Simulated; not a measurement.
# NaIrAu: what a guessed cell relaxes into, part 2 of 2

Aim: relax a trial structure of NaIrAu and see where it ends.

DFT PBE, scalar-relativistic, plane waves, PAW. Earlier steps stand in the parts before.

### Step 4. Another rough relaxation

The end of the coarse run is made exact in the group found at a tolerance of 0.06 Å and reduced to its primitive cell.

input.yaml

```yaml
crystal:
  lattice:
    - [3.6033231238, 0.0, 0.0]
    - [0.0, 3.6033231238, 0.0]
    - [0.0, 0.0, 5.0941783285]
  atoms:
    - { symbol: Na, position: [0.5, 0.5, 0.0] }
    - { symbol: Ir, position: [0.0, 0.0, 0.0] }
    - { symbol: Au, position: [0.5, 0.5, 0.5] }
basis:
  ecutwfc: 420
kpoints:
  mp_grid: { grid: [6, 6, 4] }
hamiltonian:
  xc: pbe
scf:
  occupations: { method: gaussian, width: 0.1 }
  lower_state_search: "off"
output:
  forces: true
  stress: true
  eigenvalues: true
relax:
  adjacent_minimum: "off"
  f_tol: 0.04
  max_steps: 70
  cell: { stress_tol: 0.4 }
```

Run with:

```bash
$ dft run input.yaml --threads 1 --pin off --max-ram 2048MiB --backend cpu --events-out ev --progress --plain --runs-dir out
```

The log of the run (excerpt; [...] marks lines left out):

```text
[...]
relax step   3: F+E_penalty+E_count = -26565.44407018 eV  Δ(F+E_penalty+E_count) = -1.012e-5 eV  max|allowed force component| = 4.273e-29 eV/Å  Δτ_max = 0.0000 Å  P = +0.008 GPa  Ω = 66.217 Å³  stress off target by 1.91e-1 GPa  SCF on the basis re-selected at this cell (its energy is not [...]
SCF converged after 4 iterations
Free energy (F): -26565.444070 eV
[...]
E sigma→0 (E₀):  -26565.428782 eV
Entropy (-TS):   -0.030576 eV (-10.192 meV/atom)
Fermi energy:    9.795916 eV
[...]
--- Forces (eV/Å), atoms counted from 1 ---
  atom   1  Na     0.00000000     0.00000000     0.00000000
  atom   2  Ir    -0.00000000    -0.00000000     0.00000000
  atom   3  Au     0.00000000     0.00000000     0.00000000
[...]
--- Stress (GPa, compression-positive) ---
        0.107513       0.000000       0.000000
        0.000000       0.107513       0.000000
        0.000000       0.000000      -0.191404
  P = ⅓ Tr σ = 0.0079 GPa (0.079 kbar)
--- Band table (eV; the first three rows and the last of 30) ---
  k-point 0: bands = ["-94.2162", "-80.3990", "-45.7946", "-45.6354", "-45.6354", "-40.5510", "-37.3690", "-37.3497", "-37.3497", "-12.5399", "-12.4990", "-12.4990", "4.5849", "6.5914", "6.7458", "7.2179", "7.2179", "7.7429", "8.2129", "8.5543", "9.5213", "9.8055", "9.8055", "11.6271", [...]
--- Relaxed structure (2 steps of the walk, 2 accepted, 1 SCFs on fresh bases) ---
  F+E_penalty+E_count = -26565.44407018 eV   max|allowed force component| = 4.273e-29 eV/Å   (the final SCF, on the basis selected at the relaxed cell)
  cell:  # Å, volume = 66.2170 Å³
    - [3.611243919671972, 0.0, 0.0]
    - [0.0, 3.611243919671972, 0.0]
    - [0.0, 0.0, 5.0775716201259]
  atoms:
    - { symbol: Na, position: [0.5, 0.5, 0.0] }
    - { symbol: Ir, position: [-3.8750319127867555e-34, 4.4540596698698336e-36, 0.0] }
    - { symbol: Au, position: [0.5, 0.5, 0.5] }
```

Wall time 5.2 s (1 thread of Intel Xeon Platinum 8559C (Emerald Rapids), shared host); peak memory 0.43 GiB.

### Step 5. Full relaxation

The end of the coarse run is made exact in the group found at a tolerance of 0.06 Å and reduced to its primitive cell.

input.yaml

```yaml
crystal:
  lattice:
    - [3.6112439197, 0.0, 0.0]
    - [0.0, 3.6112439197, 0.0]
    - [0.0, 0.0, 5.0775716201]
  atoms:
    - { symbol: Na, position: [0.5, 0.5, 0.0] }
    - { symbol: Ir, position: [0.0, 0.0, 0.0] }
    - { symbol: Au, position: [0.5, 0.5, 0.5] }
basis:
  ecutwfc: 420
kpoints:
  mp_grid: { grid: [12, 12, 10] }
hamiltonian:
  xc: pbe
scf:
  occupations: { method: gaussian, width: 0.1 }
output:
  forces: true
  stress: true
  eigenvalues: true
  write_density: true
  write_potential: true
  elf: true
  volumetric_format: npy
relax:
  adjacent_minimum: "off"
  f_tol: 0.01
  max_steps: 80
  cell: { stress_tol: 0.05 }
```

Run with:

```bash
$ dft run input.yaml --threads 1 --pin off --max-ram 2048MiB --backend cpu --events-out ev --progress --plain --runs-dir out
```

The log of the run (excerpt; [...] marks lines left out):

```text
Warning: RAYON_NUM_THREADS=1 ignored (pool sized by the plan → 1); use --threads N
[...]
[... 5 set-up lines as earlier in the session ...]
[...]
Crystal: 3 atoms, lattice volume = 66.217 Å³
Basis set: ecut = 420 eV, 1281 PW (Γ), exchange–correlation on 50×50×72 points (8 copies of the dense FFT grid, shifted against one another)
Bands: 27, of which v1, the nominal top of the filled ones, is band 23 counted from 1 (22 counted from 0)
[... 1 set-up line as earlier in the session ...]
Space group: P4/mmm (ITA 123), of the structure as read, at distance tolerance 4.0e-5 Å
k-points: 168 of 1440
[...]
  atom   1  Na    -0.00000000     0.00000000     0.00000000
  atom   2  Ir    -0.00000000     0.00000000     0.00000000
  atom   3  Au     0.00000000    -0.00000000     0.00000000
[...]
--- Stress (GPa, compression-positive) ---
        0.020571       0.000000       0.000000
        0.000000       0.020571       0.000000
        0.000000       0.000000      -0.025040
  P = ⅓ Tr σ = 0.0054 GPa (0.054 kbar)
--- Band table (eV; the first three rows and the last of 168) ---
[... band rows left out ...]
[...]
--- Relaxed structure (2 steps of the walk, 2 accepted, 1 SCFs on fresh bases) ---
  F+E_penalty+E_count = -26565.43713765 eV   max|allowed force component| = 6.574e-30 eV/Å   (the final SCF, on the basis selected at the relaxed cell)
  cell:  # Å, volume = 66.2439 Å³
    - [3.6127083810872693, -1.0744530050980806e-35, 0.0]
    - [-1.0744530050980806e-35, 3.6127083810872693, 0.0]
    - [0.0, 0.0, 5.075517714386017]
  atoms:
    - { symbol: Na, position: [0.5, 0.5, 0.0] }
    - { symbol: Ir, position: [-5.425159017043729e-38, 1.0850318034087457e-38, 0.0] }
    - { symbol: Au, position: [0.5, 0.5, 0.5] }
```

Wall time 27 s (1 thread of Intel Xeon Platinum 8559C (Emerald Rapids), shared host); peak memory 0.59 GiB.

Step by step:

| step | E - E(step 1) (eV/cell) | largest force component (eV/Å) | pressure (GPa) | volume (Å³) |
| --- | --- | --- | --- | --- |
| 1 | 0.0000 | 0.0000 | 0.02 | 66.22 |
| 2 | 0.0000 | 0.0000 | 0.01 | 66.24 |
| 3 | 0.0000 | 0.0000 | 0.01 | 66.24 |

Step 1 is the start. Step 3 repeats the geometry before it on a plane-wave basis chosen anew for that cell, so its energy need not be comparable with the rows above.

|  | before | after | change |
| --- | --- | --- | --- |
| a (Å) | 3.611 | 3.613 | 0.0 % |
| b (Å) | 3.611 | 3.613 | 0.0 % |
| c (Å) | 5.078 | 5.076 | 0.0 % |
| volume (Å³/atom) | 22.07 | 22.08 | 0.0 % |
| shortest distance (Å) | 2.539 | 2.538 | 0.0 % |
| space group (0.01 Å) | P4/mmm | P4/mmm | same |

Forces and stress were held to the start's 16 operations: a distortion of lower symmetry was not tested.

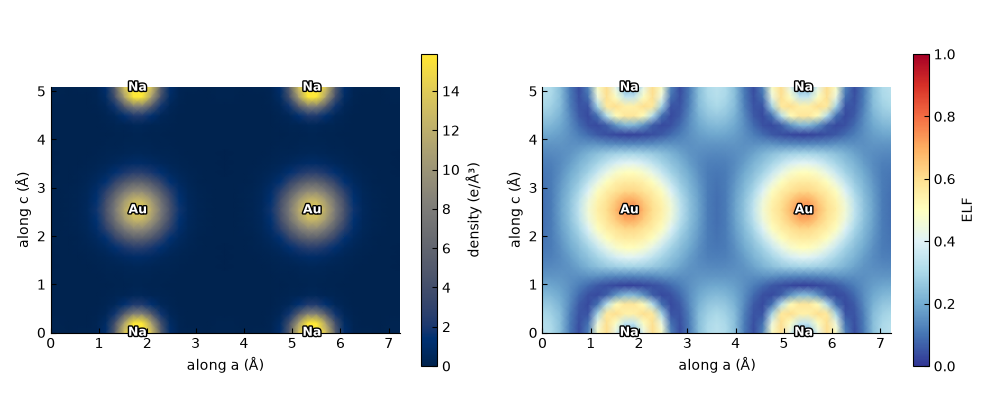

Density (left) and ELF (right) in a lattice plane of the grid's cell (edges 3.61 and 5.08 Å, at 0.500 of the third edge), which holds Na and Au. Only atoms in the plane are labelled; the density scale stops at 15.88 e/Å³. Both are smooth fields of the valence electrons: close to the nuclei they are not physical.

### Step 6. Changing settings: basis.precision f64, xc_grid 2, eigensolver.kind davidson

input.yaml

```yaml
crystal:
  lattice:
    - [3.6127083811, 0.0, 0.0]
    - [0.0, 3.6127083811, 0.0]
    - [0.0, 0.0, 5.0755177144]
  atoms:
    - { symbol: Na, position: [0.5, 0.5, 0.0] }
    - { symbol: Ir, position: [0.0, 0.0, 0.0] }
    - { symbol: Au, position: [0.5, 0.5, 0.5] }
basis:
  ecutwfc: 420
  precision: f64
  xc_grid: 2
kpoints:
  mp_grid: { grid: [12, 12, 10] }
hamiltonian:
  xc: pbe
scf:
  occupations: { method: gaussian, width: 0.1 }
  eigensolver: { kind: davidson }
output:
  forces: true
  eigenvalues: true
  stress: true
```

Run with:

```bash
$ dft run input.yaml --threads 1 --pin off --max-ram 2048MiB --backend cpu --events-out ev --progress --plain --runs-dir out
```

The log of the run (excerpt; [...] marks lines left out):

```text
Warning: RAYON_NUM_THREADS=1 ignored (pool sized by the plan → 1); use --threads N
[...]
[... 5 set-up lines as earlier in the session ...]
[...]
Crystal: 3 atoms, lattice volume = 66.244 Å³
Basis set: ecut = 420 eV, 1281 PW (Γ), exchange–correlation on 50×50×72 points (8 copies of the dense FFT grid, shifted against one another)
Bands: 27, of which v1, the nominal top of the filled ones, is band 23 counted from 1 (22 counted from 0)
[... 2 set-up lines as earlier in the session ...]
k-points: 168 of 1440
[...]
the search or the solves at the SCF's close seem to have found levels that the self-consistency loop had missed (the run counts 1). By its estimate they hold under 1e-12 electrons; where the run keeps them, the occupations were computed again with them
[...]
SCF converged after 7 iterations
Free energy (F): -26565.437138 eV
[...]
E sigma→0 (E₀):  -26565.422067 eV
Entropy (-TS):   -0.030141 eV (-10.047 meV/atom)
Fermi energy:    9.811917 eV
[...]
--- Forces (eV/Å), atoms counted from 1 ---
  atom   1  Na    -0.00000000    -0.00000000    -0.00000000
  atom   2  Ir    -0.00000000     0.00000000     0.00000000
  atom   3  Au     0.00000000    -0.00000000    -0.00000000
[...]
--- Stress (GPa, compression-positive) ---
        0.020509      -0.000000      -0.000000
       -0.000000       0.020509      -0.000000
       -0.000000      -0.000000      -0.025039
  P = ⅓ Tr σ = 0.0053 GPa (0.053 kbar)
--- Band table (eV; the first three rows and the last of 168) ---
[... band rows left out ...]
[...]
```

It took 11 s on 1 thread of Intel Xeon Platinum 8559C (Emerald Rapids), shared host; peak memory 0.51 GiB.

| run | ending | energy change | pressure (GPa) | gap (eV) | force (eV/Å) | cycles | time |
| --- | --- | --- | --- | --- | --- | --- | --- |
| step 5 | converged | 0 | 0.0 | 0.00 | 0.00 | - | 27 s |
| variant | converged | 0.0 meV/atom | 0.0 | 0.00 | 0.00 | 7 | 11 s |

Same state: the changed arithmetic precision and solver leaves the energy within 0.5 meV/atom.

### Step 7. Summary of results

The summary covers parts 1 to 2. Changes of volume or cell count from the first structure of part 1.

| quantity | value |
| --- | --- |
| symmetry at the end (tolerance 0.05 Å) | space group P4/mmm (No. 123) |
| conventional cell | a = 3.613 Å, b = 3.613 Å, c = 5.076 Å, α = 90.00°, β = 90.00°, γ = 90.00° |
| volume | 22.08 Å³/atom |
| energy over the elements | +1.88 eV/atom |
| gap on the mesh | none (metal) |

In words: The space group P4/mmm (No. 123) is kept, and the volume per atom grows by 7.8 % from the first guess. The formation energy is positive, so the separate elements lie lower. No finished test with a distortion of lower symmetry is shown, so the end may be a saddle point. The runs treat Au, Ir without spin-orbit coupling.
